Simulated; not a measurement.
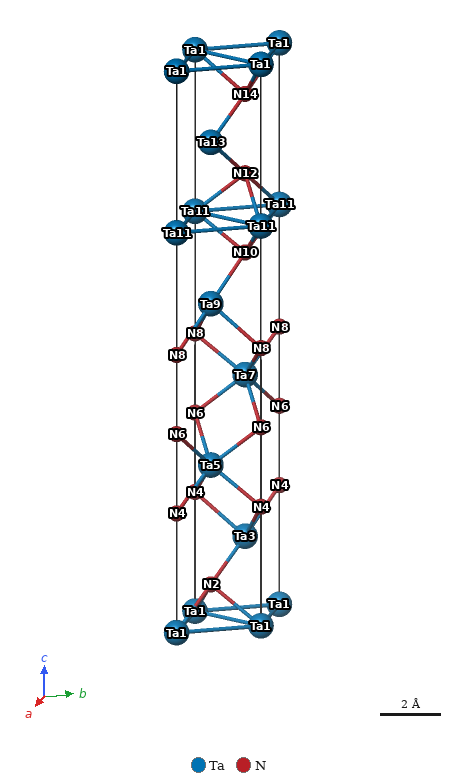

*The structure as given in the input (ball-and-stick view of the cell of the calculation, seen slightly off an axis; atoms are numbered from 1 in the order of the input).*

# Single-point calculation of TaN

- system: TaN (P-3m1, 14 atoms in the cell)
- method: DFT PBE, scalar-relativistic, plane waves, PAW, no spin polarisation

The structure was built on a prototype by a generator; it need not be a known phase. It belongs to a series of runs on one base structure; here: stacking ABCBCAC, relaxed, on a denser mesh. Figures and captions count atoms from 1; the log counts them from 0 in places.

Input file
```yaml
crystal:
  lattice:
    - [2.9878201347, 0.0, 0.0]
    - [-1.4939100674, 2.5875281385, 0.0]
    - [0.0, 0.0, 19.5164134404]
  atoms:
    - { symbol: Ta, position: [0.0, 0.0, 0.0023360812] }
    - { symbol: "N", position: [0.6666666667, 0.3333333333, 0.0714285714] }
    - { symbol: Ta, position: [0.3333333333, 0.6666666667, 0.1405210616] }
    - { symbol: "N", position: [0.0, 0.0, 0.2145365957] }
    - { symbol: Ta, position: [0.6666666667, 0.3333333333, 0.2840213466] }
    - { symbol: "N", position: [0.0, 0.0, 0.3559510982] }
    - { symbol: Ta, position: [0.3333333333, 0.6666666667, 0.4282949373] }
    - { symbol: "N", position: [0.0, 0.0, 0.4969860975] }
    - { symbol: Ta, position: [0.6666666667, 0.3333333333, 0.5714285714] }
    - { symbol: "N", position: [0.3333333333, 0.6666666667, 0.6458710454] }
    - { symbol: Ta, position: [0.0, 0.0, 0.7145622056] }
    - { symbol: "N", position: [0.3333333333, 0.6666666667, 0.7869060446] }
    - { symbol: Ta, position: [0.6666666667, 0.3333333333, 0.8588357962] }
    - { symbol: "N", position: [0.3333333333, 0.6666666667, 0.9283205472] }
basis:
  ecutwfc: 420
kpoints:
  mp_grid: { grid: [21, 21, 6] }
hamiltonian:
  xc: pbe
scf:
  occupations: { method: gaussian, width: 0.1 }
output:
  forces: true
  stress: true
  eigenvalues: true
```

Launched with:
```bash
dft run input.yaml --threads 1 --pin off --max-ram 2560MiB --backend cpu --events-out ev --progress --plain --runs-dir out
```

The program's output
```
Engine: dft, aarch64-unknown-linux-gnu
Pseudopotentials: kind: paw
Pseudopotential: Ta, paw, valence charge 13, recommended cutoff 420 eV (normal), Ta.paw
Pseudopotential: N, paw, valence charge 5, recommended cutoff 420 eV (normal), N.paw
Functional definition: PBE
  parameter kappa = 0.804
  parameter beta = 0.06672455060314922
  exchange = pbe_x(kappa = kappa, mu = beta*pi^2/3)
  correlation = pbe_c(beta = beta)
Crystal: 14 atoms, lattice volume = 150.883 Å³
Basis set: ecut = 420 eV, 2861 PW (Γ), exchange–correlation on 40×40×270 points (8 copies of the dense FFT grid, shifted against one another)
Bands: 77, of which v1, the nominal top of the filled ones, is band 63 counted from 1 (62 counted from 0)
Symmetry: 12 space group operations
Space group: P-3m1 (ITA 164), of the structure as read, at distance tolerance 5.3e-5 Å
k-points: 266 of 2646
Non-local potential: Ta, projectors of the file, l = 0: 3, l = 1: 2, l = 2: 2, l = 3: 1
Non-local potential: N, projectors of the file, l = 0: 2, l = 1: 2, l = 2: 1
PAW form: soft (Blöchl's): semilocal exchange-correlation on the pseudo side does not see the compensation charge
PAW one-centre angular grid: Ta, 590 points (default); XC on 64 Gauss nodes
PAW one-centre angular grid: N, 110 points (default); XC on 64 Gauss nodes
Initial density: superposition of atomic densities (neutral atoms: chi_scale 0, normalization atom), corrected by the library's trained network
Initial wavefunctions: pseudopotential atomic-orbital guess
Functional: x = pbe(κ = 0.804, μ = 0.2195149727645171), c = pbe(β = 0.06672455060314922)
SCF iter   1: F=—  HF=-72226.668309 eV  |F-HF|=—  |Δ(HF+E_count)|=         —  Δρ=8.80e-3  dr2=2.05e-1  ethr=1.77e-3  ⟨swp⟩=5.2  Hψ=78040  notcnv=0  defer=1
preconditioner: auto → Kerker (q_TF=auto, 2.648 Å⁻¹)  [metal: Δε(μ)=0.001 eV  Ē_g=9.696 eV  σ=0.100 eV  W_gap=0.01  n_scr=58 (ndim 8)  ℏωp=25.3 eV  f_vac=0.000  D(μ)=6.11/eV (n_scr^D=58)]
SCF iter   2: F=—  HF=-72226.652605 eV  |F-HF|=—  |Δ(HF+E_count)|=   1.57e-2  Δρ=5.06e-3  dr2=9.28e-2  ethr=1.63e-4  ⟨swp⟩=1.0  Hψ=23689  notcnv=0  defer=5
SCF iter   3: F=—  HF=-72226.640727 eV  |F-HF|=—  |Δ(HF+E_count)|=   1.19e-2  Δρ=9.42e-4  dr2=1.11e-2  ethr=7.37e-5  ⟨swp⟩=2.2  Hψ=22655  notcnv=0  defer=5
SCF iter   4: F=—  HF=-72226.639496 eV  |F-HF|=—  |Δ(HF+E_count)|=   1.23e-3  Δρ=4.51e-4  dr2=1.65e-3  ethr=8.80e-6  ⟨swp⟩=2.0  Hψ=21525  notcnv=0  defer=5
SCF iter   5: F=—  HF=-72226.639373 eV  |F-HF|=—  |Δ(HF+E_count)|=   1.23e-4  Δρ=1.33e-4  dr2=5.09e-5  ethr=1.31e-6  ⟨swp⟩=2.2  Hψ=24264  notcnv=0  defer=5
SCF iter   6: F=—  HF=-72226.639389 eV  |F-HF|=—  |Δ(HF+E_count)|=   1.54e-5  Δρ=4.33e-5  dr2=3.89e-6  ethr=4.04e-8  ⟨swp⟩=2.0  Hψ=28833  notcnv=0  defer=488
SCF iter   7: F=—  HF=-72226.639388 eV  |F-HF|=—  |Δ(HF+E_count)|=   4.11e-7  Δρ=8.93e-6  dr2=2.51e-7  ethr=3.08e-9  ⟨swp⟩=2.0  Hψ=27459  notcnv=0  defer=492
SCF iter   8: F=-72226.639388 eV  HF=-72226.639388 eV  |F-HF|=1.14e-8  |Δ(HF+E_count)|=   4.16e-9  Δρ=2.22e-6  dr2=1.52e-8  ethr=7.94e-11  ⟨swp⟩=11.0  Hψ=85529  notcnv=0
SCF 1 converged in 8 iterations: F = -72226.639388 eV  dr2 = 1.52e-8
  greatest PAW one-centre occupation: 0.999 electrons in one spin orbital (limit 2), on the Ta atom at site 12 (counted from 0), in its partial waves of l = 0
```

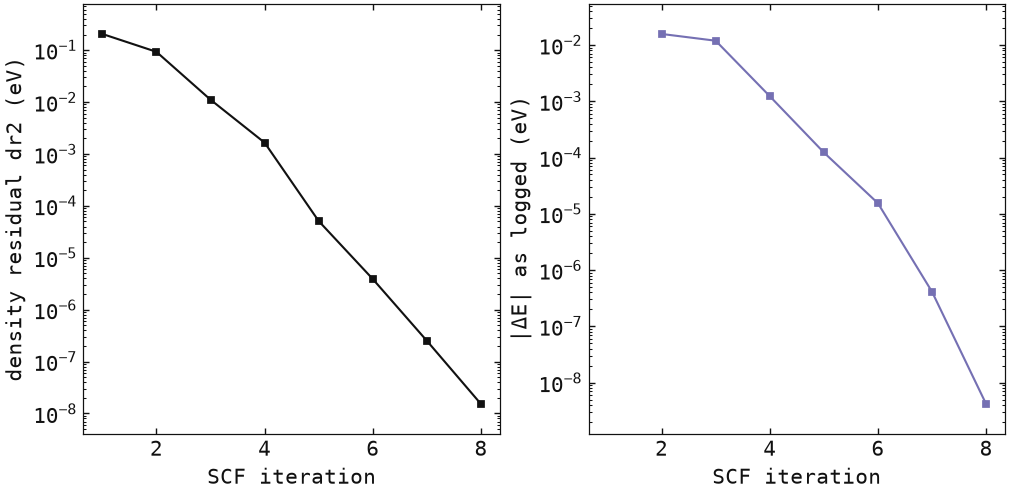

*Convergence of the self-consistent field: density residual dr2 and size of the energy change against the SCF iteration.*

The residual falls at every step.

```
SCF converged after 8 iterations
Free energy (F): -72226.639388 eV
Harris-Foulkes:  -72226.639388 eV  (|F-HF|=1.14e-8)
Internal energy: -72226.608335 eV  (E = F + TS)
E sigma→0 (E₀):  -72226.623862 eV
Entropy (-TS):   -0.031053 eV (-2.218 meV/atom)
Fermi energy:    21.083374 eV
--- Per-component energies (eV) ---
  E_band       = -349.439049
  E_kinetic    = 3500.784486
  E_local      = -4163.193829  (includes V_loc(G=0)·N_el)
  E_nonlocal   = 418.309678
  E_hartree    = 1399.846644
  E_xc         = -1959.538865
  E_vxc        = -1976.654484  (∫ρ·V_xc dr)
  E_paw        = -59669.587191  (= ΣΔE_a)
  E_vpaw       = -928.380916  (= ΣTr[D̂ρ^β])
  E_aug_tail   = 0.001592  (compensation charges beyond the density's cutoff)
  E_ewald      = -11753.230851
  E_smearing   = -0.031053  (= −TS)
  E_closure    = -0.000000  (closes the sum)
  Σ components = -72226.639388   (vs F -72226.639388, Δ=0.00e0)
--- Forces (eV/Å), atoms counted from 1 ---
  atom   1  Ta     0.00000000    -0.00000000     0.09840283
  atom   2  N      0.00000000    -0.00000000     0.00000000
  atom   3  Ta    -0.00000000     0.00000000    -0.09840283
  atom   4  N     -0.00000000     0.00000000     0.03494737
  atom   5  Ta    -0.00000000     0.00000000    -0.04027598
  atom   6  N      0.00000000     0.00000000     0.01255532
  atom   7  Ta     0.00000000    -0.00000000    -0.01491468
  atom   8  N      0.00000000    -0.00000000    -0.02595374
  atom   9  Ta    -0.00000000    -0.00000000     0.00000000
  atom  10  N     -0.00000000     0.00000000     0.02595374
  atom  11  Ta    -0.00000000     0.00000000     0.01491468
  atom  12  N     -0.00000000    -0.00000000    -0.01255532
  atom  13  Ta     0.00000000    -0.00000000     0.04027598
  atom  14  N      0.00000000    -0.00000000    -0.03494737
  max |Σ_I F_I| component: 1.62e-17 eV/Å
--- Stress (GPa, compression-positive) ---
        0.010465      -0.000000      -0.000000
       -0.000000       0.010465      -0.000000
       -0.000000      -0.000000      -0.013321
  P = ⅓ Tr σ = 0.0025 GPa (0.025 kbar)
--- Band table (eV; the first three rows and the last of 266) ---
  k-point 0: bands = ["-48.2612", "-48.2415", "-48.1086", "-48.1040", "-48.1035", "-48.0645", "-48.0624", "-15.2556", "-15.1333", "-14.9914", "-14.9612", "-14.7329", "-14.7216", "-14.5844", "-14.4384", "-14.4384", "-14.4158", "-14.4158", "-14.2756", "-14.2756", "-14.2218", "-14.2218", "-14.2217", "-14.2217", "-14.1768", "-14.1768", "-14.1756", "-14.1756", "2.5616", "3.0116", "3.0247", "4.0446", "4.0619", "5.0998", "5.2044", "11.1032", "11.2791", "12.7701", "12.8947", "14.7574", "14.7574", "14.9361", "15.3551", "15.3551", "15.4265", "15.7223", "15.7223", "15.8664", "15.8664", "16.3568", "16.3568", "16.6009", "16.6009", "17.0453", "17.0453", "17.5237", "17.8014", "19.5348", "19.7254", "19.8251", "19.8251", "20.4361", "20.4361", "20.9423", "20.9755", "20.9755", "21.0029", "21.5114", "21.5114", "21.7351", "21.8583", "21.9020", "21.9020", "22.0314", "22.0314", "22.0993", "22.0993"]
  k-point 1: bands = ["-48.2612", "-48.2415", "-48.1086", "-48.1040", "-48.1035", "-48.0645", "-48.0624", "-15.2563", "-15.1274", "-15.0191", "-14.9314", "-14.7637", "-14.6962", "-14.5864", "-14.4384", "-14.4384", "-14.4158", "-14.4158", "-14.2756", "-14.2756", "-14.2218", "-14.2218", "-14.2217", "-14.2217", "-14.1768", "-14.1768", "-14.1756", "-14.1756", "2.5701", "2.9034", "3.1533", "3.8619", "4.2437", "5.0143", "5.2622", "11.0297", "11.3994", "12.4891", "13.1937", "14.7025", "14.7574", "14.7574", "15.3566", "15.3566", "15.6632", "15.7012", "15.7012", "15.9046", "15.9046", "16.3014", "16.3014", "16.6554", "16.6554", "17.0267", "17.0267", "17.2492", "18.0618", "19.3384", "19.8452", "19.8452", "19.9045", "20.3821", "20.3821", "20.7829", "21.0428", "21.0428", "21.1408", "21.5181", "21.5181", "21.7031", "21.8041", "21.8041", "21.8744", "22.0118", "22.0118", "22.1461", "22.1461"]
  k-point 2: bands = ["-48.2612", "-48.2415", "-48.1086", "-48.1041", "-48.1035", "-48.0645", "-48.0624", "-15.2578", "-15.1108", "-15.0544", "-14.8895", "-14.8029", "-14.6742", "-14.5909", "-14.4384", "-14.4384", "-14.4158", "-14.4158", "-14.2756", "-14.2756", "-14.2218", "-14.2218", "-14.2218", "-14.2218", "-14.1768", "-14.1768", "-14.1756", "-14.1756", "2.5911", "2.8176", "3.3016", "3.6791", "4.4186", "4.8817", "5.3195", "10.9531", "11.6137", "12.1775", "13.5612", "14.3286", "14.7574", "14.7574", "15.3596", "15.3596", "15.6716", "15.6716", "15.9856", "15.9856", "16.0449", "16.1981", "16.1981", "16.7523", "16.7523", "16.8641", "16.9762", "16.9762", "18.4069", "19.0523", "19.8946", "19.8946", "20.1392", "20.2806", "20.2806", "20.5814", "21.1911", "21.1911", "21.2722", "21.4920", "21.4920", "21.6398", "21.7112", "21.7112", "21.8961", "21.9006", "21.9006", "22.2348", "22.2348"]
  k-point 265: bands = ["-48.1815", "-48.1815", "-48.0374", "-48.0345", "-48.0345", "-47.9967", "-47.9967", "-15.1144", "-15.0681", "-15.0681", "-14.9992", "-14.9209", "-14.9209", "-14.8735", "-14.8735", "-14.8465", "-14.8465", "-14.8132", "-14.7856", "-14.7856", "-14.7804", "-14.7257", "-14.7257", "-14.6742", "-14.6489", "-14.6272", "-14.6272", "-14.5494", "4.4514", "4.7835", "4.7835", "4.9253", "4.9253", "5.1321", "5.1321", "12.5919", "12.5919", "12.6132", "12.9363", "13.1840", "13.1840", "13.4413", "13.9403", "13.9403", "14.0060", "14.0190", "14.0190", "14.1338", "14.5413", "14.5413", "14.7753", "15.0105", "15.0105", "15.1843", "15.3465", "15.3465", "20.1807", "20.1807", "20.1882", "20.2675", "20.8874", "21.2837", "21.2837", "21.4752", "21.4752", "22.2326", "23.1271", "23.1271", "23.2069", "23.2366", "23.3847", "23.3847", "23.4993", "24.3464", "24.3464", "24.7268", "24.8138"]
```

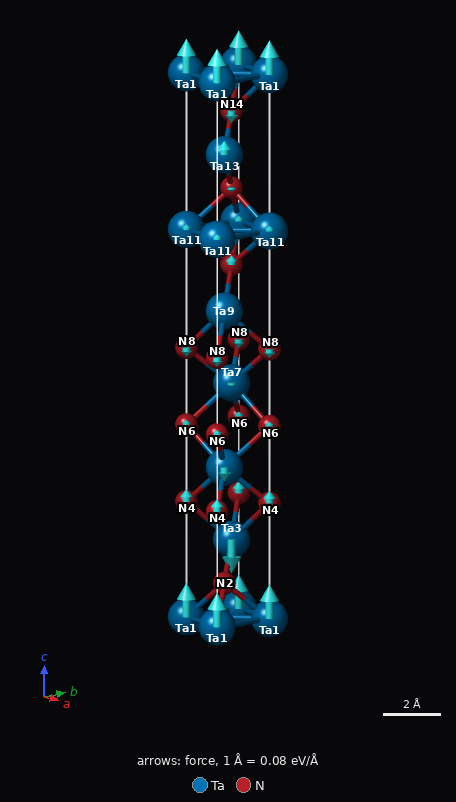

*Forces on the atoms as teal arrows (ball-and-stick view of the cell of the calculation, seen slightly off an axis; atoms are numbered from 1 in the order of the input).*

The largest act on Ta1, Ta3 (0.10 eV/Å); Ta5, Ta13 (0.04 eV/Å); N4, N14 (0.03 eV/Å). The geometry is not a stationary point of this energy.

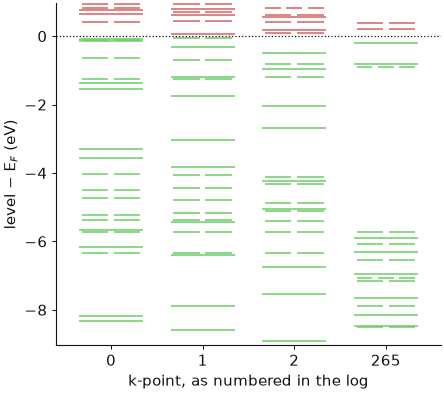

*Kohn–Sham levels near the Fermi level (dotted) at the few k-points that the log prints; levels within 0.02 eV of each other stand side by side.*

The system is metallic on the full mesh.

Key numbers

| quantity | value |
| --- | --- |
| outcome | converged |
| space group (tolerance 0.01 Å) | P-3m1 (164) |
| electrons treated | 126 |
| free energy | −72226.6394 eV |
| Fermi energy | 21.083 eV |
| gap on the k-point mesh | none (metallic) |
| pressure | 0.00 GPa |
| largest force (length of the vector) | 0.098 eV/Å |
| hardware | 1 thread of Arm Neoverse N1, 16 GiB of memory available, shared host |
| wall time | 5.4 min |
| peak memory | 1.8 GiB |

Notes

Spin–orbit coupling is left out, which matters for Ta.
